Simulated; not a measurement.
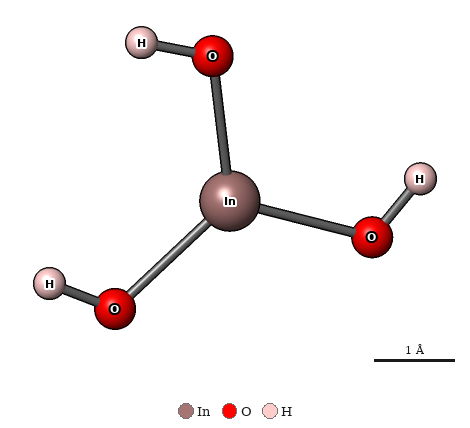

**Figure 1.** The starting structure (ball-and-stick view, seen at a tilt). Sticks mark near contacts. Bond lengths as drawn: H–O 0.96 Å and In–O 1.98 to 2.00 Å.

# Molecular dynamics, with input and output: InH3O3 (part 1 of 2)

The run: molecular dynamics of InH3O3. Method and program: RKS PBE0/def2-SVP.

It belongs to a series of runs on one base structure; here: dynamics from the start.

Output
```
Engine: dft, aarch64-unknown-linux-gnu
Functional definition: PBE0
  parameter a = 0.25
  parameter kappa = 0.804
  parameter beta = 0.06672455060314922
  exchange = (1 - a)*pbe_x(kappa = kappa, mu = beta*pi^2/3) + a*exact_x
  correlation = pbe_c(beta = beta)
952 factors; integrals over basis functions are off by at most 2.4e-4 eV
mean field evaluation 1: about -11339.0845 eV, gradient 8.6e1 eV
mean field evaluation 2: about -11303.1449 eV, gradient 1.6e2 eV
mean field evaluation 4: about -11352.6372 eV, gradient 1.1e1 eV
mean field evaluation 8: about -11352.8499 eV, gradient 2.1e-1 eV
mean field -11352.85000737 eV, -417.2095425327 hartree, gradient 1.7e-5 eV, S^2 0.000000; 0 other end points of the search recorded, 0 dependent functions left out
the calculation of the forces begins
reference -11352.85004298 eV, -417.2095438413 hartree; 24, 24 occupied and 59, 59 virtual orbitals, 952 factors
md step     0: t =     0.00 fs  T =   171.4 K (target 200.0 K)  F+E_penalty+E_count = -11352.85000737 eV  E_kin = 0.155112 eV  (25 SCF iters)
these checks for a lower state are left out or cut short: starts, cluster_reference, orbital_swaps, neighbouring_geometries, increment
952 factors; integrals over basis functions are off by at most 2.4e-4 eV
mean field evaluation 16: about -11352.8427 eV, gradient 9.6e-1 eV
mean field -11352.84534319 eV, -417.2093711273 hartree, gradient 3.1e-5 eV, S^2 0.000000; 0 other end points of the search recorded, 0 dependent functions left out
the calculation of the forces begins
reference -11352.84537881 eV, -417.2093724362 hartree; 24, 24 occupied and 59, 59 virtual orbitals, 952 factors
md step     1: t =     0.50 fs  T =   156.4 K (target 200.0 K)  F+E_penalty+E_count = -11352.84534319 eV  E_kin = 0.141523 eV  (26 SCF iters)
[... from here on the SCF iterations and repeated set-up lines of each step are left out, up to the last step ...]
md step     2: t =     1.00 fs  T =   136.7 K (target 200.0 K)  F+E_penalty+E_count = -11352.83219003 eV  E_kin = 0.123660 eV  (26 SCF iters)
md step     3: t =     1.50 fs  T =   120.2 K (target 200.0 K)  F+E_penalty+E_count = -11352.81774272 eV  E_kin = 0.108734 eV  (27 SCF iters)
md step     4: t =     2.00 fs  T =   102.9 K (target 200.0 K)  F+E_penalty+E_count = -11352.80940282 eV  E_kin = 0.093091 eV  (28 SCF iters)
md step     5: t =     2.50 fs  T =   127.6 K (target 200.0 K)  F+E_penalty+E_count = -11352.80960140 eV  E_kin = 0.115499 eV  (27 SCF iters)
md step     6: t =     3.00 fs  T =   138.5 K (target 200.0 K)  F+E_penalty+E_count = -11352.81600936 eV  E_kin = 0.125344 eV  (28 SCF iters)
md step     7: t =     3.50 fs  T =   141.7 K (target 200.0 K)  F+E_penalty+E_count = -11352.82448786 eV  E_kin = 0.128177 eV  (28 SCF iters)
md step     8: t =     4.00 fs  T =   132.6 K (target 200.0 K)  F+E_penalty+E_count = -11352.83027724 eV  E_kin = 0.119989 eV  (27 SCF iters)
md step     9: t =     4.50 fs  T =   140.8 K (target 200.0 K)  F+E_penalty+E_count = -11352.83089830 eV  E_kin = 0.127442 eV  (27 SCF iters)
md step    10: t =     5.00 fs  T =   138.3 K (target 200.0 K)  F+E_penalty+E_count = -11352.82471305 eV  E_kin = 0.125127 eV  (27 SCF iters)
md step    11: t =     5.50 fs  T =   111.5 K (target 200.0 K)  F+E_penalty+E_count = -11352.81265848 eV  E_kin = 0.100896 eV  (27 SCF iters)
md step    12: t =     6.00 fs  T =    99.9 K (target 200.0 K)  F+E_penalty+E_count = -11352.79886229 eV  E_kin = 0.090354 eV  (28 SCF iters)
md step    13: t =     6.50 fs  T =    79.6 K (target 200.0 K)  F+E_penalty+E_count = -11352.78759255 eV  E_kin = 0.072020 eV  (28 SCF iters)
md step    14: t =     7.00 fs  T =    72.3 K (target 200.0 K)  F+E_penalty+E_count = -11352.78418735 eV  E_kin = 0.065398 eV  (24 SCF iters)
md step    15: t =     7.50 fs  T =    73.3 K (target 200.0 K)  F+E_penalty+E_count = -11352.78801547 eV  E_kin = 0.066281 eV  (24 SCF iters)
md step    16: t =     8.00 fs  T =    93.7 K (target 200.0 K)  F+E_penalty+E_count = -11352.79663850 eV  E_kin = 0.084772 eV  (28 SCF iters)
md step    17: t =     8.50 fs  T =   107.1 K (target 200.0 K)  F+E_penalty+E_count = -11352.80417944 eV  E_kin = 0.096865 eV  (28 SCF iters)
md step    18: t =     9.00 fs  T =   112.5 K (target 200.0 K)  F+E_penalty+E_count = -11352.80556223 eV  E_kin = 0.101759 eV  (27 SCF iters)
md step    19: t =     9.50 fs  T =   123.7 K (target 200.0 K)  F+E_penalty+E_count = -11352.79844560 eV  E_kin = 0.111965 eV  (32 SCF iters)
md step    20: t =    10.00 fs  T =   116.2 K (target 200.0 K)  F+E_penalty+E_count = -11352.78366650 eV  E_kin = 0.105135 eV  (34 SCF iters)
md step    21: t =    10.50 fs  T =   109.3 K (target 200.0 K)  F+E_penalty+E_count = -11352.76997006 eV  E_kin = 0.098864 eV  (34 SCF iters)
md step    22: t =    11.00 fs  T =   102.4 K (target 200.0 K)  F+E_penalty+E_count = -11352.76316977 eV  E_kin = 0.092696 eV  (25 SCF iters)
md step    23: t =    11.50 fs  T =   107.3 K (target 200.0 K)  F+E_penalty+E_count = -11352.76676926 eV  E_kin = 0.097093 eV  (26 SCF iters)
md step    24: t =    12.00 fs  T =   127.9 K (target 200.0 K)  F+E_penalty+E_count = -11352.77755810 eV  E_kin = 0.115690 eV  (34 SCF iters)
md step    25: t =    12.50 fs  T =   134.5 K (target 200.0 K)  F+E_penalty+E_count = -11352.78846855 eV  E_kin = 0.121733 eV  (34 SCF iters)
md step    26: t =    13.00 fs  T =   139.3 K (target 202.7 K)  F+E_penalty+E_count = -11352.79372327 eV  E_kin = 0.126063 eV  (32 SCF iters)
md step    27: t =    13.50 fs  T =   135.1 K (target 208.0 K)  F+E_penalty+E_count = -11352.79106400 eV  E_kin = 0.122227 eV  (33 SCF iters)
md step    28: t =    14.00 fs  T =   141.0 K (target 213.3 K)  F+E_penalty+E_count = -11352.78208931 eV  E_kin = 0.127607 eV  (33 SCF iters)
md step    29: t =    14.50 fs  T =   127.0 K (target 218.7 K)  F+E_penalty+E_count = -11352.76985885 eV  E_kin = 0.114936 eV  (34 SCF iters)
md step    30: t =    15.00 fs  T =   128.6 K (target 224.0 K)  F+E_penalty+E_count = -11352.75915566 eV  E_kin = 0.116342 eV  (33 SCF iters)
md step    31: t =    15.50 fs  T =   121.5 K (target 229.3 K)  F+E_penalty+E_count = -11352.75439043 eV  E_kin = 0.109956 eV  (33 SCF iters)
md step    32: t =    16.00 fs  T =   130.1 K (target 234.7 K)  F+E_penalty+E_count = -11352.75747297 eV  E_kin = 0.117676 eV  (32 SCF iters)
md step    33: t =    16.50 fs  T =   154.6 K (target 240.0 K)  F+E_penalty+E_count = -11352.76491038 eV  E_kin = 0.139879 eV  (27 SCF iters)
md step    34: t =    17.00 fs  T =   164.5 K (target 245.3 K)  F+E_penalty+E_count = -11352.77124463 eV  E_kin = 0.148843 eV  (27 SCF iters)
md step    35: t =    17.50 fs  T =   163.9 K (target 250.7 K)  F+E_penalty+E_count = -11352.76954206 eV  E_kin = 0.148334 eV  (27 SCF iters)
md step    36: t =    18.00 fs  T =   164.4 K (target 256.0 K)  F+E_penalty+E_count = -11352.75881800 eV  E_kin = 0.148730 eV  (27 SCF iters)
md step    37: t =    18.50 fs  T =   142.7 K (target 261.3 K)  F+E_penalty+E_count = -11352.74519021 eV  E_kin = 0.129111 eV  (27 SCF iters)
md step    38: t =    19.00 fs  T =   131.0 K (target 266.7 K)  F+E_penalty+E_count = -11352.73402234 eV  E_kin = 0.118516 eV  (27 SCF iters)
md step    39: t =    19.50 fs  T =   126.6 K (target 272.0 K)  F+E_penalty+E_count = -11352.72779892 eV  E_kin = 0.114510 eV  (28 SCF iters)
md step    40: t =    20.00 fs  T =   125.0 K (target 277.3 K)  F+E_penalty+E_count = -11352.72946944 eV  E_kin = 0.113088 eV  (27 SCF iters)
md step    41: t =    20.50 fs  T =   136.8 K (target 282.7 K)  F+E_penalty+E_count = -11352.73901274 eV  E_kin = 0.123755 eV  (27 SCF iters)
md step    42: t =    21.00 fs  T =   149.2 K (target 288.0 K)  F+E_penalty+E_count = -11352.74983106 eV  E_kin = 0.134974 eV  (27 SCF iters)
md step    43: t =    21.50 fs  T =   153.2 K (target 293.3 K)  F+E_penalty+E_count = -11352.75190612 eV  E_kin = 0.138620 eV  (27 SCF iters)
md step    44: t =    22.00 fs  T =   166.1 K (target 298.7 K)  F+E_penalty+E_count = -11352.74119730 eV  E_kin = 0.150249 eV  (27 SCF iters)
md step    45: t =    22.50 fs  T =   139.6 K (target 304.0 K)  F+E_penalty+E_count = -11352.72184843 eV  E_kin = 0.126275 eV  (27 SCF iters)
md step    46: t =    23.00 fs  T =   129.6 K (target 309.3 K)  F+E_penalty+E_count = -11352.70485711 eV  E_kin = 0.117302 eV  (26 SCF iters)
md step    47: t =    23.50 fs  T =   120.8 K (target 314.7 K)  F+E_penalty+E_count = -11352.69880239 eV  E_kin = 0.109311 eV  (27 SCF iters)
md step    48: t =    24.00 fs  T =   126.2 K (target 320.0 K)  F+E_penalty+E_count = -11352.70595525 eV  E_kin = 0.114145 eV  (28 SCF iters)
md step    49: t =    24.50 fs  T =   132.2 K (target 325.3 K)  F+E_penalty+E_count = -11352.71900109 eV  E_kin = 0.119635 eV  (27 SCF iters)
md step    50: t =    25.00 fs  T =   129.5 K (target 330.7 K)  F+E_penalty+E_count = -11352.73046635 eV  E_kin = 0.117218 eV  (27 SCF iters)
md step    51: t =    25.50 fs  T =   142.4 K (target 336.0 K)  F+E_penalty+E_count = -11352.73814719 eV  E_kin = 0.128832 eV  (27 SCF iters)
md step    52: t =    26.00 fs  T =   132.2 K (target 341.3 K)  F+E_penalty+E_count = -11352.73902446 eV  E_kin = 0.119657 eV  (26 SCF iters)
md step    53: t =    26.50 fs  T =   123.1 K (target 346.7 K)  F+E_penalty+E_count = -11352.73388366 eV  E_kin = 0.111388 eV  (25 SCF iters)
md step    54: t =    27.00 fs  T =   125.5 K (target 352.0 K)  F+E_penalty+E_count = -11352.72624777 eV  E_kin = 0.113513 eV  (26 SCF iters)
md step    55: t =    27.50 fs  T =   118.6 K (target 357.3 K)  F+E_penalty+E_count = -11352.71812254 eV  E_kin = 0.107336 eV  (25 SCF iters)
md step    56: t =    28.00 fs  T =   110.9 K (target 362.7 K)  F+E_penalty+E_count = -11352.71164499 eV  E_kin = 0.100309 eV  (27 SCF iters)
md step    57: t =    28.50 fs  T =   114.7 K (target 368.0 K)  F+E_penalty+E_count = -11352.70841050 eV  E_kin = 0.103824 eV  (26 SCF iters)
md step    58: t =    29.00 fs  T =   139.3 K (target 373.3 K)  F+E_penalty+E_count = -11352.71066103 eV  E_kin = 0.126009 eV  (26 SCF iters)
md step    59: t =    29.50 fs  T =   135.6 K (target 378.7 K)  F+E_penalty+E_count = -11352.71968987 eV  E_kin = 0.122708 eV  (26 SCF iters)
md step    60: t =    30.00 fs  T =   154.4 K (target 384.0 K)  F+E_penalty+E_count = -11352.72884974 eV  E_kin = 0.139732 eV  (26 SCF iters)
md step    61: t =    30.50 fs  T =   169.8 K (target 389.3 K)  F+E_penalty+E_count = -11352.73247807 eV  E_kin = 0.153662 eV  (26 SCF iters)
md step    62: t =    31.00 fs  T =   204.8 K (target 394.7 K)  F+E_penalty+E_count = -11352.72989617 eV  E_kin = 0.185276 eV  (25 SCF iters)
md step    63: t =    31.50 fs  T =   197.3 K (target 400.0 K)  F+E_penalty+E_count = -11352.72174992 eV  E_kin = 0.178480 eV  (26 SCF iters)
md step    64: t =    32.00 fs  T =   215.8 K (target 405.3 K)  F+E_penalty+E_count = -11352.71194903 eV  E_kin = 0.195265 eV  (26 SCF iters)
md step    65: t =    32.50 fs  T =   194.5 K (target 410.7 K)  F+E_penalty+E_count = -11352.70513552 eV  E_kin = 0.175946 eV  (27 SCF iters)
md step    66: t =    33.00 fs  T =   227.6 K (target 416.0 K)  F+E_penalty+E_count = -11352.70421213 eV  E_kin = 0.205924 eV  (27 SCF iters)
md step    67: t =    33.50 fs  T =   234.8 K (target 421.3 K)  F+E_penalty+E_count = -11352.70962185 eV  E_kin = 0.212414 eV  (26 SCF iters)
md step    68: t =    34.00 fs  T =   255.8 K (target 426.7 K)  F+E_penalty+E_count = -11352.72037754 eV  E_kin = 0.231462 eV  (32 SCF iters)
md step    69: t =    34.50 fs  T =   272.9 K (target 432.0 K)  F+E_penalty+E_count = -11352.73395217 eV  E_kin = 0.246927 eV  (31 SCF iters)
md step    70: t =    35.00 fs  T =   301.7 K (target 437.3 K)  F+E_penalty+E_count = -11352.74428702 eV  E_kin = 0.272993 eV  (32 SCF iters)
md step    71: t =    35.50 fs  T =   272.6 K (target 442.7 K)  F+E_penalty+E_count = -11352.74720604 eV  E_kin = 0.246636 eV  (32 SCF iters)
md step    72: t =    36.00 fs  T =   284.1 K (target 448.0 K)  F+E_penalty+E_count = -11352.74426271 eV  E_kin = 0.257104 eV  (33 SCF iters)
md step    73: t =    36.50 fs  T =   274.1 K (target 453.3 K)  F+E_penalty+E_count = -11352.73674921 eV  E_kin = 0.247983 eV  (33 SCF iters)
md step    74: t =    37.00 fs  T =   277.0 K (target 458.7 K)  F+E_penalty+E_count = -11352.72777192 eV  E_kin = 0.250593 eV  (33 SCF iters)
md step    75: t =    37.50 fs  T =   286.5 K (target 464.0 K)  F+E_penalty+E_count = -11352.71826330 eV  E_kin = 0.259212 eV  (27 SCF iters)
md step    76: t =    38.00 fs  T =   304.0 K (target 469.3 K)  F+E_penalty+E_count = -11352.70947750 eV  E_kin = 0.275039 eV  (33 SCF iters)
md step    77: t =    38.50 fs  T =   278.0 K (target 474.7 K)  F+E_penalty+E_count = -11352.70368573 eV  E_kin = 0.251534 eV  (33 SCF iters)
md step    78: t =    39.00 fs  T =   312.0 K (target 480.0 K)  F+E_penalty+E_count = -11352.70192736 eV  E_kin = 0.282278 eV  (33 SCF iters)
md step    79: t =    39.50 fs  T =   294.3 K (target 485.3 K)  F+E_penalty+E_count = -11352.70271911 eV  E_kin = 0.266262 eV  (33 SCF iters)
md step    80: t =    40.00 fs  T =   320.1 K (target 490.7 K)  F+E_penalty+E_count = -11352.71087301 eV  E_kin = 0.289608 eV  (32 SCF iters)
md step    81: t =    40.50 fs  T =   332.2 K (target 496.0 K)  F+E_penalty+E_count = -11352.72482569 eV  E_kin = 0.300614 eV  (33 SCF iters)
md step    82: t =    41.00 fs  T =   346.3 K (target 501.3 K)  F+E_penalty+E_count = -11352.73447827 eV  E_kin = 0.313334 eV  (33 SCF iters)
md step    83: t =    41.50 fs  T =   367.9 K (target 506.7 K)  F+E_penalty+E_count = -11352.73406934 eV  E_kin = 0.332881 eV  (31 SCF iters)
md step    84: t =    42.00 fs  T =   311.0 K (target 512.0 K)  F+E_penalty+E_count = -11352.72307464 eV  E_kin = 0.281388 eV  (32 SCF iters)
md step    85: t =    42.50 fs  T =   283.6 K (target 517.3 K)  F+E_penalty+E_count = -11352.70590272 eV  E_kin = 0.256582 eV  (32 SCF iters)
md step    86: t =    43.00 fs  T =   246.9 K (target 522.7 K)  F+E_penalty+E_count = -11352.69075714 eV  E_kin = 0.223404 eV  (32 SCF iters)
md step    87: t =    43.50 fs  T =   256.7 K (target 528.0 K)  F+E_penalty+E_count = -11352.68183405 eV  E_kin = 0.232291 eV  (32 SCF iters)
md step    88: t =    44.00 fs  T =   250.2 K (target 533.3 K)  F+E_penalty+E_count = -11352.67549923 eV  E_kin = 0.226395 eV  (31 SCF iters)
md step    89: t =    44.50 fs  T =   283.0 K (target 538.7 K)  F+E_penalty+E_count = -11352.67686180 eV  E_kin = 0.256040 eV  (33 SCF iters)
md step    90: t =    45.00 fs  T =   292.9 K (target 544.0 K)  F+E_penalty+E_count = -11352.68332961 eV  E_kin = 0.264991 eV  (33 SCF iters)
md step    91: t =    45.50 fs  T =   335.0 K (target 549.3 K)  F+E_penalty+E_count = -11352.68967508 eV  E_kin = 0.303130 eV  (33 SCF iters)
md step    92: t =    46.00 fs  T =   315.7 K (target 554.7 K)  F+E_penalty+E_count = -11352.69162164 eV  E_kin = 0.285623 eV  (26 SCF iters)
md step    93: t =    46.50 fs  T =   276.2 K (target 560.0 K)  F+E_penalty+E_count = -11352.68338249 eV  E_kin = 0.249950 eV  (33 SCF iters)
md step    94: t =    47.00 fs  T =   302.4 K (target 565.3 K)  F+E_penalty+E_count = -11352.66717472 eV  E_kin = 0.273638 eV  (33 SCF iters)
md step    95: t =    47.50 fs  T =   284.7 K (target 570.7 K)  F+E_penalty+E_count = -11352.64700040 eV  E_kin = 0.257639 eV  (33 SCF iters)
md step    96: t =    48.00 fs  T =   254.1 K (target 576.0 K)  F+E_penalty+E_count = -11352.62612449 eV  E_kin = 0.229906 eV  (32 SCF iters)
md step    97: t =    48.50 fs  T =   249.4 K (target 581.3 K)  F+E_penalty+E_count = -11352.61187131 eV  E_kin = 0.225619 eV  (32 SCF iters)
md step    98: t =    49.00 fs  T =   266.7 K (target 586.7 K)  F+E_penalty+E_count = -11352.60982168 eV  E_kin = 0.241303 eV  (33 SCF iters)
```

Time and hardware: the PBE0/def2-SVP dynamics run behind this (7 atoms in its input) took 5.7 min on one thread of Arm Neoverse V2, with a peak memory of 0.17 GiB. The command was `dft run input.yaml --threads 1 --pin off --max-ram 2048MiB --backend cpu --events-out ev --progress --plain --runs-dir out`. The host was shared, and the program was a development build.
